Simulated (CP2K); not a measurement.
# 2-mercaptopyrimidine: bond lengths and angles

2-mercaptopyrimidine (C₄H₄N₂S), its geometry optimised with PBE in CP2K. Hydrogen atoms carry no label.

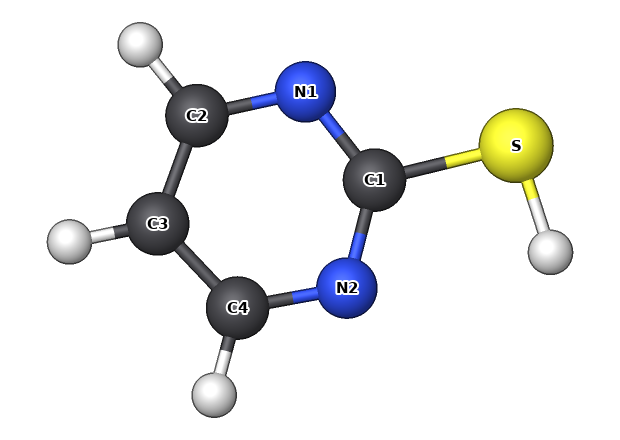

All atoms other than hydrogen lie in one plane, to within 0.01 Å. Among the bonds without hydrogen the shortest is an N–C bond with 1.342 Å, the longest an S–C bond with 1.762 Å.

| bond | length (Å) |
| --- | --- |
| S–C1 | 1.762 |
| C1–N1 | 1.349 |
| C1–N2 | 1.350 |
| N1–C2 | 1.342 |
| C2–C3 | 1.396 |
| C3–C4 | 1.396 |
| C4–N2 | 1.342 |

```
   angle  degrees
 S–C1–N1    114.1
 S–C1–N2    118.4
N1–C1–N2    127.5
C1–N1–C2    115.4
N1–C2–C3    122.7
C2–C3–C4    116.5
C3–C4–N2    122.8
C1–N2–C4    115.2
```

Cost of the run (CP2K, relaxation, PBE, C4H4N2S, 11 atoms, basis TZV2P-MOLOPT): 5 min of wall time on 2 threads of Arm Neoverse V1, shared host.
